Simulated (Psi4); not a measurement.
# C2H3O (acetyl radical): UCAM-B3LYP/def2-TZVP

What is the vertical doublet–quartet gap of C2H3O (acetyl radical) at UCAM-B3LYP/def2-TZVP? The job is set up through a Python script.

The results are computed with Psi4 1.11.

2 further runs of the same task are left out: 2 set aside as unsound or not needed.

## 1. The molecule

The species is C2H3O (6 atoms), meant as a doublet with charge 0. As SMILES, `C[C]=O`. The coordinates come from a PBE0-D4/def2-TZVP relaxation.

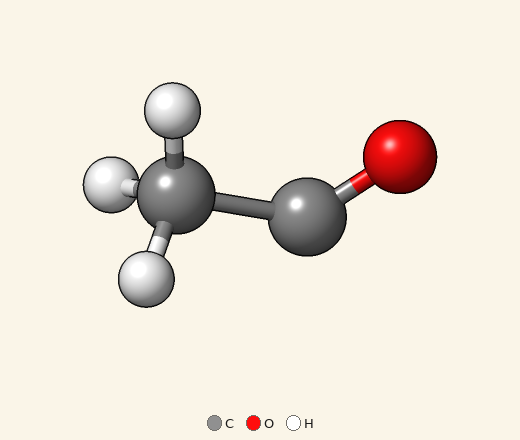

The structure, seen from a chosen angle (carbon grey, oxygen red, hydrogen white).

## 2. Energy and gradient at UCAM-B3LYP/def2-TZVP

File c2h3o.xyz:

```xyz
6
C2H3O
C     -0.150600     0.360900    -0.246200
C     -0.095300    -0.937800     0.496900
O      0.811800    -1.439800     1.050900
H     -0.929700     0.983800     0.196900
H      0.814100     0.875700    -0.222400
H     -0.450200     0.157100    -1.276100
```

File job.py:

```python
import psi4

psi4.set_memory('1600 MB')
psi4.set_num_threads(1)
psi4.set_output_file('run.log', False)

with open('c2h3o.xyz') as f:
    atoms = ''.join(f.readlines()[2:])
mol = psi4.geometry('0 2\n' + atoms + 'symmetry c1\nno_reorient\nno_com')

options = {'basis': 'def2-TZVP', 'reference': 'uks', 'puream': True, 'e_convergence': 1e-09, 'd_convergence': 1e-08, 'scf_type': 'pk', 'dft_radial_points': 99, 'dft_spherical_points': 590, 'maxiter': 100}
psi4.set_options(options)

E, wfn = psi4.gradient("cam-b3lyp", molecule=mol, return_wfn=True)
psi4.oeprop(wfn, "MULLIKEN_CHARGES", "QUADRUPOLE", "WIBERG_LOWDIN_INDICES")
print('gradient / Eh bohr^-1')
print(E.np.round(6))
print(f'energy = {wfn.energy():.10f} Eh')
```

The run is started by

```console
python job.py
```

run.log:

```text
[...]
  Running in c1 symmetry.
[...]
  Nuclear repulsion =   63.255822701475459
[...]
  Multiplicity = 2
[...]
  Nalpha       = 12
  Nbeta        = 11
[...]
    Number of basis functions: 111
[...]
   @UKS iter   1:  -152.99989873647343   -5.16235e-01   5.84104e-03 DIIS/ADIIS
[...]
   @UKS iter  13:  -153.17515294670861   -2.60911e-11   9.49643e-09 DIIS
[...]
   @S^2 Observed:                7.532399178E-01
[...]
    Orbital Energies [Eh]
    ---------------------
    Alpha Occupied:
       1A    -19.244644     2A    -10.343263     3A    -10.278354
       4A     -1.179080     5A     -0.854274     6A     -0.626635
       7A     -0.552185     8A     -0.540978     9A     -0.536771
      10A     -0.465180    11A     -0.463888    12A     -0.264542
    Alpha Virtual:
      13A      0.025331    14A      0.079190    15A      0.136462
      16A      0.136904    17A      0.167411    18A      0.190553
      19A      0.241141    20A      0.246647    21A      0.284730
      22A      0.289303    23A      0.335938    24A      0.425665
      25A      0.427239    26A      0.458851    27A      0.466102
[...]
  @UKS Final Energy:  -153.17515294670861
   => Energetics <=
    Nuclear Repulsion Energy =             63.2558227014754593
    One-Electron Energy =                -332.4004777817022500
    Two-Electron Energy =                 130.8715325601255586
    DFT Exchange-Correlation Energy =     -14.9020304266073502
    Empirical Dispersion Energy =           0.0000000000000000
    VV10 Nonlocal Energy =                  0.0000000000000000
    Total Energy =                       -153.1751529467086073
[...]
  -Total Gradient:
     Atom            X                  Y                   Z
    ------   -----------------  -----------------  -----------------
       1        0.000460290750    -0.002164919413     0.001434930715
       2       -0.002883080598     0.003243345728    -0.002654238408
       3        0.003025916404    -0.002275309425     0.002149381806
       4       -0.001148039109     0.000687133337     0.000408333915
       5        0.001125465461     0.000770530553    -0.000078846257
       6       -0.000585163424    -0.000257423331    -0.001262658328
[...]
 Multipole Moments:
 ------------------------------------------------------------------------------------
     Multipole            Electronic (a.u.)      Nuclear  (a.u.)        Total (a.u.)
 ------------------------------------------------------------------------------------
 L = 1.  Multiply by 2.5417464519 to convert [e a0] to [Debye]
 Dipole X            :         -8.7363502            8.4153284           -0.3210218
 Dipole Y            :         25.3093139          -24.4968977            0.8124162
 Dipole Z            :        -16.8229849           16.2701640           -0.5528209
 Magnitude           :                                                    1.0337727
 L = 2.  Multiply by 1.3450342976 to convert [e a0^2] to [Debye ang]
 Quadrupole XX       :        -40.0043968           25.6849179          -14.3194789
 Quadrupole XY       :         34.1895227          -33.6143269            0.5751958
[...]
  Mulliken Charges: (a.u.)
   Center  Symbol    Alpha    Beta     Spin     Total
       1     C     3.14954  3.11918  0.03036 -0.26871
       2     C     3.32281  2.65678  0.66603  0.02041
       3     O     4.20069  3.95740  0.24329 -0.15809
       4     H     0.43025  0.42836  0.00189  0.14139
       5     H     0.46651  0.40999  0.05652  0.12350
       6     H     0.43020  0.42830  0.00190  0.14150
   Total alpha = 12.00000, Total beta = 11.00000, Total charge = -0.00000
  Wiberg Bond Indices using Orthogonal Lowdin Orbitals:
[...]
```

Standard output:

```text
gradient / Eh bohr^-1
[[ 4.600e-04 -2.165e-03  1.435e-03]
 [-2.883e-03  3.243e-03 -2.654e-03]
 [ 3.026e-03 -2.275e-03  2.149e-03]
 [-1.148e-03  6.870e-04  4.080e-04]
 [ 1.125e-03  7.710e-04 -7.900e-05]
 [-5.850e-04 -2.570e-04 -1.263e-03]]
energy = -153.1751529467 Eh
```

It took 88 s on 1 thread of Intel Xeon Platinum 8259CL at 2.50GHz (Skylake/Cascade Lake), shared host; peak memory 0.77 GiB.

## 3. The quartet at the same level

File calc.py:

```python
import psi4

psi4.set_memory('1600 MB')
psi4.set_num_threads(1)
psi4.core.set_output_file('run.log', False)

mol = psi4.geometry("""
0 4
C
C 1 1.49729
O 2 1.175479 1 129.25863
H 1 1.091485 2 108.65592 3 -123.11505
H 1 1.093724 4 110.61849 2 -122.58171
H 1 1.091782 4 107.07385 5 -120.47984
symmetry c1
no_reorient
no_com
""")

options = {'basis': 'def2-TZVP', 'reference': 'uks', 'puream': True, 'e_convergence': 1e-09, 'd_convergence': 1e-08, 'scf_type': 'pk', 'dft_radial_points': 99, 'dft_spherical_points': 590, 'maxiter': 100}
psi4.set_options(options)

e = psi4.gradient('cam-b3lyp')
print('gradient / Eh bohr^-1')
print(e.np.round(6))
```

The run is started by

```console
python calc.py
```

run.log, shortened:

```text
[...]
  Running in c1 symmetry.
[...]
  Nuclear repulsion =   63.255817401350768
[...]
  Multiplicity = 4
[...]
  Nalpha       = 13
  Nbeta        = 10
[...]
    Number of basis functions: 111
[...]
   @UKS iter   1:  -152.78288587650184   -2.99223e-01   4.89876e-03 DIIS/ADIIS
[...]
   @UKS iter  16:  -152.93866681088045   -3.29692e-12   6.23908e-09 DIIS
[...]
   @S^2 Observed:                3.756529369E+00
[...]
  @UKS Final Energy:  -152.93866681088045
   => Energetics <=
    Nuclear Repulsion Energy =             63.2558174013507681
    One-Electron Energy =                -332.0017857673027493
    Two-Electron Energy =                 130.7537106988253583
    DFT Exchange-Correlation Energy =     -14.9464091437538436
    Empirical Dispersion Energy =           0.0000000000000000
    VV10 Nonlocal Energy =                  0.0000000000000000
    Total Energy =                       -152.9386668108804486
[...]
 Multipole Moments:
 ------------------------------------------------------------------------------------
     Multipole            Electronic (a.u.)      Nuclear  (a.u.)        Total (a.u.)
 ------------------------------------------------------------------------------------
 L = 1.  Multiply by 2.5417464519 to convert [e a0] to [Debye]
 Dipole X            :          0.0040541           -0.0046164           -0.0005623
 Dipole Y            :         -0.9684811            1.0166039            0.0481228
 Dipole Z            :          3.9097784           -4.4665648           -0.5567863
 Magnitude           :                                                    0.5588624
[...]
  -Total Gradient:
     Atom            X                  Y                   Z
    ------   -----------------  -----------------  -----------------
       1        0.001072337382     0.004015255131    -0.022434055081
       2       -0.000506590630    -0.248017661120     0.173404912047
       3        0.000017464379     0.232610227491    -0.163059284125
       4       -0.005801824554     0.005244387741     0.002853690741
       5       -0.000153898450     0.000709258843     0.005784857229
       6        0.005372652430     0.005443035025     0.003445305362
[...]
```

The script printed:

```text
gradient / Eh bohr^-1
[[ 1.07200e-03  4.01500e-03 -2.24340e-02]
 [-5.07000e-04 -2.48018e-01  1.73405e-01]
 [ 1.70000e-05  2.32610e-01 -1.63059e-01]
 [-5.80200e-03  5.24400e-03  2.85400e-03]
 [-1.54000e-04  7.09000e-04  5.78500e-03]
 [ 5.37300e-03  5.44300e-03  3.44500e-03]]
```

Wall time 98 s (1 thread of Intel Xeon Platinum 8259CL at 2.50GHz (Skylake/Cascade Lake), shared host); peak memory 0.77 GiB.

## 4. Outcome

At UCAM-B3LYP/def2-TZVP:

| quantity | value |
| --- | --- |
| doublet: total energy | -153.17515 Eh |
| doublet: dipole moment | 2.63 D |
| doublet: HOMO energy (highest over α and β) | -7.20 eV |
| doublet: LUMO energy (lowest over α and β) | -0.42 eV |
| doublet: ⟨S²⟩ | 0.753 |
| doublet: largest force on an atom | 0.262 eV/Å |
| quartet: total energy | -152.93867 Eh |
| quartet: dipole moment | 1.42 D |
| quartet: HOMO energy (highest over α and β) | -5.20 eV |
| quartet: ⟨S²⟩ | 3.757 |
| quartet: largest force on an atom | 15.562 eV/Å |
| vertical energy of the quartet above the doublet | 6.435 eV |

**Reading.** At this shape the quartet lies 6.44 eV (621 kJ/mol) above the doublet. The largest force (doublet) is 0.26 eV/Å: the shape isn't a stationary point for this species at this level.
